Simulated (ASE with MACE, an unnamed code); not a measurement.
# Adsorption of HfCl4 on Co(0001): energy and structure

How much energy does the adsorption of HfCl4 on Co(0001) release or cost?

Calculated with the unnamed code: Kohn-Sham DFT, PBE+D3(BJ), PAW (set soft_2), plane waves; cutoff 420 eV, fermi-dirac smearing of 0.1 eV, spin polarised, started with 36 parallel moments, ending at 57.8 μB in the cell (for the slabs). Every cell is relaxed with this functional.

**The cells**

The cell holds 36 atoms: 36 Co. Its edges and angles: a = 7.470 Å, b = 7.470 Å, c = 22.045 Å, α = 90.0°, β = 90.0°, γ = 60.0°. It derives from Co (Co(0001)). The starting structure: Hcp Co(0001), 3 x 3 cells, four layers (lattice constants typed as starting values near PBE's), about 15 Å of vacuum, lower atoms held. Vacuum lies along c. 18 atoms are held.

- HfCl4 on Co(0001): one whole molecule of HfCl4 lowered over a top site, eased by MACE.

Molecules sit alone in boxes of 14 to 15 Å, at Γ at every level, with a smearing of 0.01 eV.

The input of the single point on the relaxed bare surface:

```yaml
crystal:
  lattice:
    - [7.47, 0.0, 0.0]
    - [3.735, 6.46921, 0.0]
    - [0.0, 0.0, 22.045]
  atoms:
    - { symbol: Co, position: [0.88889, 0.22222, 0.04536], spin: 1.6 }
    - { symbol: Co, position: [0.22222, 0.22222, 0.04536], spin: 1.6 }
    - { symbol: Co, position: [0.55556, 0.22222, 0.04536], spin: 1.6 }
    - { symbol: Co, position: [0.88889, 0.55556, 0.04536], spin: 1.6 }
    [... 30 atom lines left out ...]
    - { symbol: Co, position: [0.33333, 0.66667, 0.31658], spin: 1.6 }
    - { symbol: Co, position: [0.66667, 0.66667, 0.31658], spin: 1.6 }
magnetization:
  spin_polarized: true
kpoints:
  mp_grid: { grid: [3, 3, 1] }
hamiltonian:
  xc: pbe
  dispersion: d3bj
scf:
  occupations: { method: fermi_dirac, width: 0.1 }
  lower_state_search: "off"
output:
  forces: true
  populations: true
  dos:
    method: { smearing: { sigma: 0.08 } }
    de: 0.1
    projected:
      site_lists:
        Co: [Co]
        slab: [... 36 sites ...]
  eigenvalues: true
  write_density: true
  write_potential: true
  volumetric_format: npy
```

| cell | formula | k-mesh | relaxation steps | gain on relaxing (eV) | free energy, PBE+D3(BJ) (eV) | moment (μB) | time of its runs on this page |
| --- | --- | --- | --- | --- | --- | --- | --- |
| Co(0001) | Co36 | 3×3×1 | 3 | 0.03 | -184539.930 | 57.8 | 25 s |
| HfCl4 on Co(0001) | HfCo36Cl4 | 3×3×1 | 15 | 1.38 | -204590.363 | 57.4 | 77 s |
| HfCl4 | HfCl4 | 1×1×1 | 4 | 0.05 | -20048.394 | 0.0 | 4.9 s |

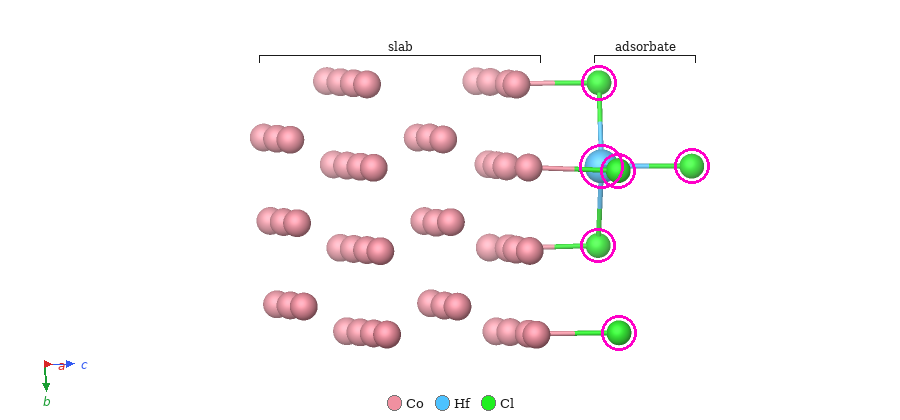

HfCl4 on Co(0001), relaxed; added atoms are ringed. Bonds to atoms that aren't drawn are left out. Some periodic images of atoms are drawn too.

**Reaction energies**

Products less reactants, from the free energies above and their like at the other levels, in eV; negative values release energy:

```
             change  PBE+D3(BJ)
adsorption of HfCl4       -2.04
```

Worked for the first row at PBE+D3(BJ): (-204590.363) − (-184539.930) − (-20048.394) = -2.039 eV (from unrounded energies).

**What the relaxations did**

Bonds are pairs closer than 1.18 times the sum of covalent radii; a bond counts as made or broken only if it crosses from under that bound to over 1.3 times, or back. All concern the added atoms.

| cell | bonds to the surface at the end | nearest contact (Å) | made in DFT | broken in DFT | largest move (Å) |
| --- | --- | --- | --- | --- | --- |
| HfCl4 on Co(0001) | 4 Co–Hf and 3 Cl–Co | Cl–Co 2.36 | 4 Co–Hf and 3 Cl–Co | none | 2.18 |

**Findings**

The change releases 2.04 eV at PBE+D3(BJ). The molecule stays whole and bonds to the surface (its most stretched bond, Cl–Hf, goes from 2.31 Å in the gas to 2.45 Å).

Limits: These are static energies with no barriers, zero-point energy or heat. Where a gas molecule is taken up, its entropy is lost, which at room temperature and above is worth several tenths of an eV to over 1 eV a molecule and isn't counted. All slabs, the starting one too, were first eased by a machine-learned potential, and one starting arrangement a cell was relaxed; others may lie lower. Only one face is changed, and the cells carry no dipole correction. Pairwise D3 takes no account of screening in a metal. In some runs the program notes that positions were snapped to a detected symmetry and the exchange-correlation potential is rough where the density is thin. Spin-polarised runs here had the search for other magnetic states switched off.

Wall times in the study that this comes from, which may hold more runs than are used here, on shared hosts:

| program | run | level | formula | atoms | k-mesh | cutoff | hardware | wall time |
| --- | --- | --- | --- | --- | --- | --- | --- | --- |
| unnamed code | SCF | PBE+D3(BJ), spin-polarised | Co | 36 | 3×3×1 | 420 eV | 1 × NVIDIA H100 80GB HBM3 with 5 threads of AMD EPYC 7R13 (Zen 3) | 5.6 s |
| unnamed code | relaxation of atoms | PBE+D3(BJ), spin-polarised | Co | 36 | 3×3×1 | 420 eV | 1 × NVIDIA H100 80GB HBM3 with 5 threads of AMD EPYC 7R13 (Zen 3) | 12 s |
| unnamed code | SCF and DOS | PBE+D3(BJ), spin-polarised | Co | 36 | 3×3×1 | 420 eV | 1 × NVIDIA H100 80GB HBM3 with 5 threads of AMD EPYC 7R13 (Zen 3) | 7.3 s |
| unnamed code | relaxation of atoms | PBE+D3(BJ), spin-polarised | HfCo36Cl4 | 41 | 3×3×1 | 420 eV | 1 × NVIDIA H100 80GB HBM3 with 5 threads of AMD EPYC 7R13 (Zen 3) | 61 s |
| unnamed code | SCF and DOS | PBE+D3(BJ), spin-polarised | HfCo36Cl4 | 41 | 3×3×1 | 420 eV | 1 × NVIDIA H100 80GB HBM3 with 5 threads of AMD EPYC 7R13 (Zen 3) | 15 s |
| unnamed code | relaxation of atoms | PBE+D3(BJ) | HfCl4 | 5 | 1×1×1 | 420 eV | 1 × NVIDIA H100 80GB HBM3 with 5 threads of AMD EPYC 7R13 (Zen 3) | 2.9 s |
| unnamed code | SCF and DOS | PBE+D3(BJ) | HfCl4 | 5 | 1×1×1 | 420 eV | 1 × NVIDIA H100 80GB HBM3 with 5 threads of AMD EPYC 7R13 (Zen 3) | 1.9 s |

[Logs are printed without paths, hosts, clocks, repeated set-up lines and the standing remarks that a program may print on its own settings, such as how far it seeks lower states.]

[Hosts, paths, dates, database ids (printed as entryN), source tags and the programs' standing remarks are cut or masked in the printed files.]
